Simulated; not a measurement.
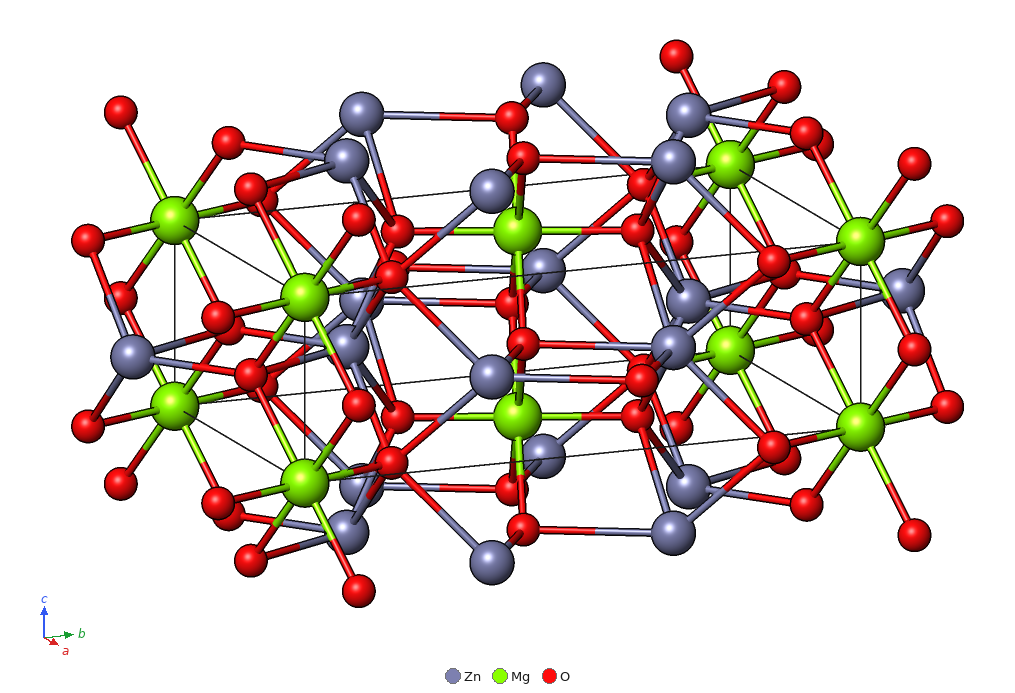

We look at a ball-and-stick model of the crystal slightly off an axis. The simulation cell is outlined; an atom on or near a face, edge or corner is repeated at each equivalent position. The first bonded neighbours in the surrounding cells are also shown.

```yaml
crystal:
  lattice:
    - [5.32433, 0.00000, 0.00000]
    - [0.00000, 9.38386, 0.00000]
    - [0.00000, 0.00000, 2.98899]
  atoms:
    - { symbol: Zn, position: [0.06220, 0.32220, 0.50000] }
    - { symbol: Zn, position: [0.93780, 0.67780, 0.50000] }
    - { symbol: Zn, position: [0.56220, 0.17780, 0.50000] }
    - { symbol: Zn, position: [0.43780, 0.82220, 0.50000] }
    - { symbol: Mg, position: [0.00000, 0.00000, 0.00000] }
    - { symbol: Mg, position: [0.50000, 0.50000, 0.00000] }
    - { symbol: O, position: [0.22950, 0.04330, 0.50000] }
    - { symbol: O, position: [0.77050, 0.95670, 0.50000] }
    - { symbol: O, position: [0.72950, 0.45670, 0.50000] }
    - { symbol: O, position: [0.27050, 0.54330, 0.50000] }
    - { symbol: O, position: [0.37220, 0.31410, 0.00000] }
    - { symbol: O, position: [0.62780, 0.68590, 0.00000] }
    - { symbol: O, position: [0.87220, 0.18590, 0.00000] }
    - { symbol: O, position: [0.12780, 0.81410, 0.00000] }
```

Theory: DFT, PAW plane waves, r2SCAN. Numerical settings: a kinetic-energy cutoff of 500 eV, Brillouin-zone sampling on a 6×4×10 mesh, Fermi-Dirac smearing of 0.1 eV, no spin polarisation.

### Give the Bader charge of each element.

Mg +1.74 e; Zn +1.35 e; O -1.14 to -1.08 e.

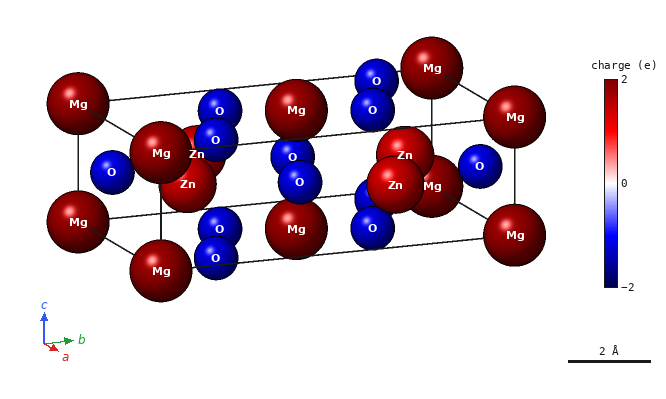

The atoms coloured by those charges.

The model is a generated cell, made by putting these elements into a known structure type (the compound may or may not exist in this form); its atoms and cell weren't optimised. It was run through an electronic-structure code as a DFT input.

At this level of theory the cell isn't at rest (stretched, at -5 GPa and force components up to 2.6 eV/Å), so its distances can differ from those at equilibrium, the more so the softer the solid.

Timing: the run behind this (14 atoms in its input) took 3.9 min (wall time) on one thread of Intel Xeon Platinum 8375C (Ice Lake). The command was `dft run input.yaml --threads 1 --pin off --max-ram 2560MiB --backend cpu --events-out ev --progress --plain --runs-dir out`. The host was shared, so the time is rough. The program was a development build.
